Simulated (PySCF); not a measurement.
**UB3LYP/6-31G(d) (spherical functions) run of LiO (lithium oxide)**

Aim: the vertical doublet–quartet gap of LiO (lithium oxide) at UB3LYP/6-31G* (spherical functions), from 2 runs. The job is set up through a Python script.

The results are computed with PySCF 2.14.0.

5 further runs of the same task are left out: 2 that didn't finish, 3 set aside as unsound or not needed.

## Step 1: The structure to begin with

LiO has 2 atoms, charge 0, and is taken as a doublet. SMILES: `[Li][O]`. The shape comes from GFN2-xTB, which is rough for such elements, and wasn't checked as a minimum.

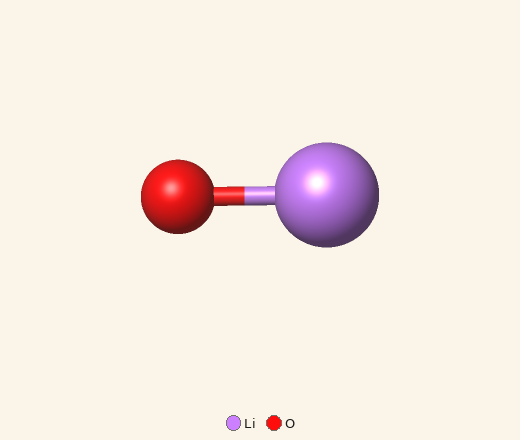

Viewed from a chosen angle; lithium purple, oxygen red.

## Step 2: A single-point energy at UB3LYP/6-31G(d) (spherical functions)

The input, job.py:

```python
# lithium oxide
from pyscf import gto, dft

molecule = gto.M(
    atom='''
Li     0.000000     0.000000     0.000000
O      0.000000     0.000000     1.565800
''',
    basis='6-31g*',
    verbose=3,
    spin=1,
    max_memory=1860,
)

myscf = dft.UKS(molecule, xc='b3lyp')
myscf.grids.level = 5
myscf.conv_tol = 1e-10
myscf.kernel()
if not myscf.converged:
    myscf = myscf.newton().run(myscf.mo_coeff, myscf.mo_occ)

e_final = myscf.e_tot
print('E = %.10f Eh' % e_final)
```

The run is started by

```sh
OMP_NUM_THREADS=1 python job.py
```

Output:

```text
WARN: HOMO -0.426218155504989 >= LUMO -0.426218155504988

converged SCF energy = -82.6745919850056  <S^2> = 0.7535627  2S+1 = 2.0035595
E = -82.6745919850 Eh
```

Run time: 3 s. Hardware: 1 thread of Arm Neoverse V1, shared host; peak memory 0.2 GiB.

## Step 3: The quartet

The input, input.py:

```python
from pyscf import gto, dft

molecule = gto.Mole()
molecule.atom = 'Li 0.000000 0.000000 0.000000; O 0.000000 0.000000 1.565800'
molecule.spin = 3
molecule.basis = '6-31g*'
molecule.verbose = 3
molecule.max_memory = 1860
molecule.build()

myscf = dft.UKS(molecule)
myscf.xc = 'b3lyp'
myscf.grids.level = 5
myscf.conv_tol = 1e-10
myscf.kernel()
if not myscf.converged:
    myscf = myscf.newton().run(myscf.mo_coeff, myscf.mo_occ)

e_tot = myscf.e_tot
print('Final energy', e_tot)
```

The run is started by

```sh
OMP_NUM_THREADS=1 python input.py
```

Output:

```text
WARN: HOMO -0.0871025878734837 >= LUMO -0.426218155504991

WARN: HOMO -0.113914001495086 >= LUMO -0.328879059384089

WARN: HOMO -0.113801807496305 >= LUMO -0.288901415882325

WARN: HOMO -0.113613498399714 >= LUMO -0.289367264536802

WARN: HOMO -0.113412217894487 >= LUMO -0.289378395907079

WARN: HOMO -0.113436006485718 >= LUMO -0.289418608153054

WARN: HOMO -0.113439758576965 >= LUMO -0.289410625472455

WARN: HOMO -0.113439617502716 >= LUMO -0.289411080345516

WARN: HOMO -0.11343964511249 >= LUMO -0.289411098501855

converged SCF energy = -82.5183029154534  <S^2> = 3.7525501  2S+1 = 4.0012749
Final energy -82.51830291545345
```

Wall time 2.6 s (1 thread of Arm Neoverse V1, shared host); peak memory 0.2 GiB.

## Step 4: Results

At UB3LYP/6-31G* (spherical functions):

| quantity | value |
| --- | --- |
| doublet: total energy | -82.67459 Eh |
| doublet: dipole moment | 5.65 D |
| doublet: HOMO energy (highest over α and β) | -5.59 eV |
| doublet: LUMO energy (lowest over α and β) | -2.25 eV |
| doublet: ⟨S²⟩ | 0.754 |
| quartet: total energy | -82.51830 Eh |
| quartet: dipole moment | 2.82 D |
| quartet: HOMO energy (highest over α and β) | -3.09 eV |
| quartet: ⟨S²⟩ | 3.753 |
| vertical energy of the quartet above the doublet | 4.253 eV |

**Reading.** At this shape the quartet lies 4.25 eV (98 kcal/mol) above the doublet.
